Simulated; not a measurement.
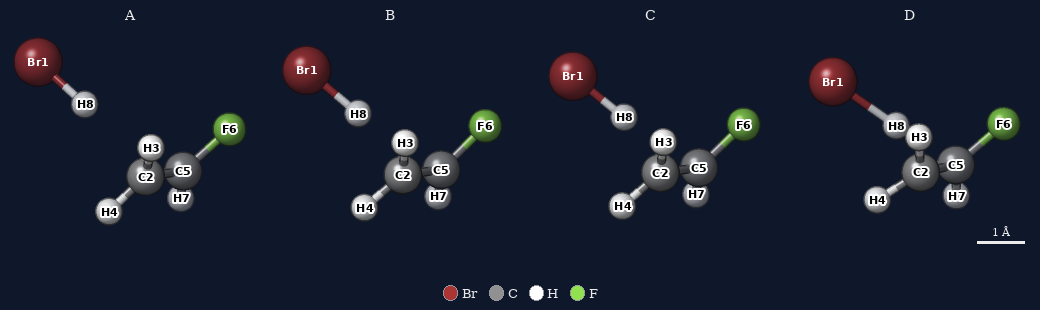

4 geometries from one relaxation of C2H4BrF (started from a transition state, displaced along its imaginary mode), in shuffled order. A ball-and-stick model, seen from a free direction.

These are results of RKS PBE0-D4/def2-TZVP, not measurements. Settings: force threshold 0.005 eV/Å; at most 200 steps.

Question: Put them in the order of the run, from the start to the converged end.

Answer: D, C, B, A. They are steps 0, 2, 3, 14, at +1.283 eV, +0.315 eV, +0.104 eV relative to the last. Over 13 accepted moves (14 points after the start) the energy falls by 1.283 eV. The largest force component goes from 4.5 to 0.0049 eV/Å. The line search rejected the trial step at point 7 of the run, counted from 0. The largest move after the best rigid fit is that of H8, 0.83 Å. By element the largest moves are H 0.83 Å, Br 0.74 Å, C 0.21 Å, F 0.17 Å. Near-neighbour distances that change, for instance: C5–H8 1.542 → 2.546 Å, Br1–C2 2.895 → 3.730 Å, Br1–H8 1.661 → 1.434 Å, C2–H3 1.133 → 1.083 Å. Bond angles that change, for instance: H3–C2–H4 112.1° → 119.2°. Cost: 33 s on 4 threads of Arm Neoverse V1, with other jobs on the host.
